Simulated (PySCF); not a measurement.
## Geometry relaxation, with input and output: C₂H₄N₃ (charge +1)

- system: C₂H₄N₃, charge +1
- method: PBE0-D3(BJ)/def2-SVP geometry optimisation, gas phase (PySCF 2.14.0)

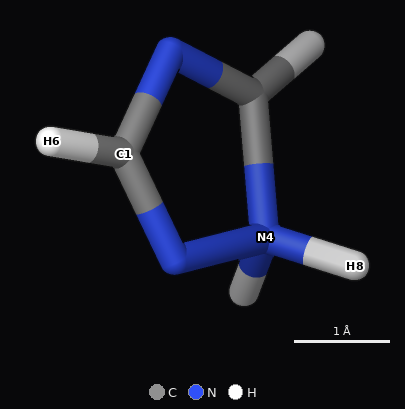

The input geometry (stick view, seen at an oblique angle; atoms are numbered from 1 in the order of the input).

The input:
```
{"job": {"xc": "PBE0", "basis": "def2-SVP", "d3": "d3bj", "grid": 1, "kind": "geom"}, "charge": 1, "multiplicity": 1}
C      1.279952    -0.043748    -0.100987
N      0.508305     1.119926    -0.173810
C     -0.675688     0.796705     0.050656
N     -0.737615    -0.701610     0.298261
N      0.612710    -1.095270     0.163540
H      2.344360    -0.031682    -0.257377
H     -1.553135     1.414869     0.077395
H     -1.331627    -1.214186    -0.379649
H     -1.094293    -0.960564     1.236950
```

The first line tells a small driver script what to run in PySCF; the rest is the geometry in Å.

Hardware: 1 CPU thread, shared host.

Command:
```bash
OMP_NUM_THREADS=1 python <driver script> task.json out
```

The program's output:
```
step   0  E = -242.07347228  max force = 0.032534
step   1  E = -242.07599067  max force = 0.009341
step   2  E = -242.07613870  max force = 0.003352
step   3  E = -242.07616756  max force = 0.000694
step   4  E = -242.07616861  max force = 0.000090
optimisation converged
```

Trajectory as extended XYZ (Å, eV, eV/Å), 5 frames, from step=0 to step=4:
```
9
Properties=species:S:1:pos:R:3:forces:R:3 step=0 energy=-6587.15470
C     1.2799   -0.0437   -0.1010   -0.9882   0.2065   0.1205
N     0.5083    1.1199   -0.1738    0.3497   0.8054  -0.1875
C    -0.6757    0.7967    0.0507   -0.1087  -0.6088   0.1158
N    -0.7376   -0.7016    0.2983    0.3384   1.0181  -0.2124
N     0.6127   -1.0953    0.1635    0.3615  -1.6730   0.2076
H     2.3444   -0.0317   -0.2574    0.6472  -0.1102  -0.0772
H    -1.5531    1.4149    0.0774   -0.7397   0.3452   0.0579
H    -1.3316   -1.2142   -0.3796    0.0626  -0.0093  -0.0818
H    -1.0943   -0.9606    1.2369    0.0773   0.0261   0.0571
9
Properties=species:S:1:pos:R:3:forces:R:3 step=1 energy=-6587.22323
C     1.2692   -0.0680   -0.0966    0.3087  -0.0255  -0.0407
N     0.5265    1.1246   -0.1801   -0.1623  -0.0088   0.0236
C    -0.6696    0.7902    0.0504   -0.0025   0.4157  -0.0716
N    -0.7340   -0.6573    0.2938   -0.0787  -0.4803   0.0859
N     0.6130   -1.1374    0.1722   -0.0675   0.0809   0.0047
H     2.3547   -0.0841   -0.2532   -0.1158   0.0120   0.0142
H    -1.5784    1.4064    0.0846    0.1280  -0.0468  -0.0096
H    -1.3316   -1.1702   -0.3844   -0.0007   0.0389   0.0460
H    -1.0920   -0.9059    1.2374   -0.0092   0.0139  -0.0525
9
Properties=species:S:1:pos:R:3:forces:R:3 step=2 energy=-6587.22726
C     1.2705   -0.0640   -0.1011    0.0542  -0.0015  -0.0057
N     0.5194    1.1271   -0.1848    0.0363   0.0096  -0.0113
C    -0.6733    0.7998    0.0479   -0.0153  -0.1724   0.0356
N    -0.7306   -0.6737    0.2990   -0.0410   0.1510  -0.0236
N     0.6170   -1.1342    0.1720   -0.0144   0.0414  -0.0019
H     2.3533   -0.0751   -0.2604   -0.0361   0.0121   0.0022
H    -1.5821    1.4106    0.0837    0.0249  -0.0088  -0.0016
H    -1.3312   -1.1822   -0.3769   -0.0037  -0.0179   0.0023
H    -1.0867   -0.9165    1.2427   -0.0049  -0.0135   0.0041
9
Properties=species:S:1:pos:R:3:forces:R:3 step=3 energy=-6587.22804
C     1.2712   -0.0654   -0.1038   -0.0357   0.0101   0.0058
N     0.5205    1.1253   -0.1888    0.0038  -0.0034  -0.0035
C    -0.6720    0.7959    0.0476    0.0011   0.0005   0.0018
N    -0.7325   -0.6690    0.3014    0.0137   0.0088  -0.0074
N     0.6153   -1.1332    0.1732    0.0080  -0.0174   0.0054
H     2.3523   -0.0764   -0.2651    0.0129  -0.0046  -0.0025
H    -1.5770    1.4107    0.0824   -0.0066   0.0003   0.0020
H    -1.3343   -1.1821   -0.3705    0.0005   0.0017  -0.0056
H    -1.0869   -0.9121    1.2460    0.0024   0.0039   0.0040
9
Properties=species:S:1:pos:R:3:forces:R:3 step=4 energy=-6587.22807
C     1.2704   -0.0663   -0.1061    0.0046  -0.0029   0.0012
N     0.5203    1.1245   -0.1927   -0.0024   0.0003  -0.0026
C    -0.6719    0.7958    0.0467    0.0010   0.0025   0.0012
N    -0.7319   -0.6681    0.3038   -0.0016  -0.0027  -0.0024
N     0.6154   -1.1337    0.1745   -0.0004   0.0025   0.0030
H     2.3515   -0.0786   -0.2694   -0.0012   0.0004  -0.0010
H    -1.5773    1.4103    0.0821    0.0001   0.0008   0.0006
H    -1.3351   -1.1821   -0.3664   -0.0001  -0.0005   0.0011
H    -1.0847   -0.9082    1.2499    0.0000  -0.0005  -0.0012
```

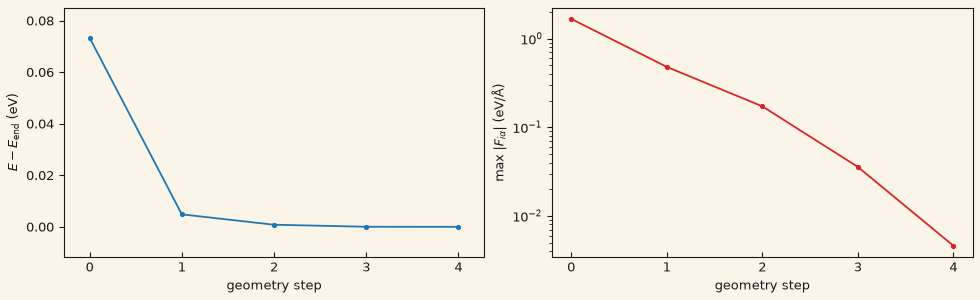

Progress of the relaxation, step by step (steps are counted from 0).

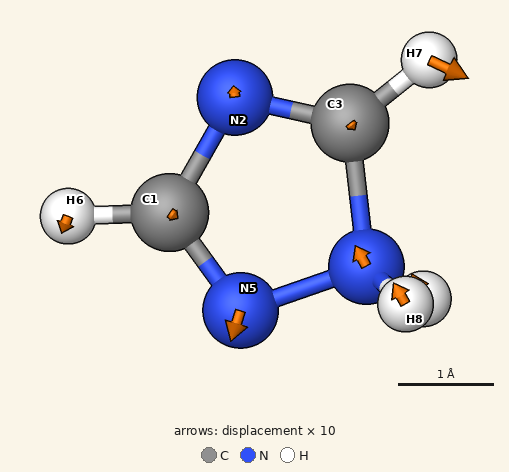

The starting structure with the displacements as orange arrows, magnified 10 times (ball-and-stick view, seen on its broad side). The two geometries are laid on each other by the best rigid fit. After 4 geometry steps the energy has fallen by 0.073 eV. Largest force component: 1.7 eV/Å at the start, 0.0046 eV/Å at the end. H7 moves most after the best rigid fit: 0.047 Å. Largest moves by element: H 0.047 Å, N 0.035 Å, C 0.012 Å. Distances before and after: C3–N4 1.520 → 1.488 Å, C3–H7 1.074 → 1.095 Å, N4–N5 1.413 → 1.431 Å, C1–H6 1.076 → 1.093 Å. Among the angles that change: C1–N5–N4 106.9° → 103.3°, C3–N4–N5 102.7° → 105.5°, N2–C1–N5 114.1° → 116.4°. (Atoms are counted from 1 in the order of the input.)

Summary:

| quantity | value |
| --- | --- |
| outcome | converged |
| total energy | −242.076169 hartree |
| point group | Cs |
| wall time | 21 s |
| peak memory | 0.39 GiB |

Hardware: one thread of Arm Neoverse N1. The machine was shared with other jobs.
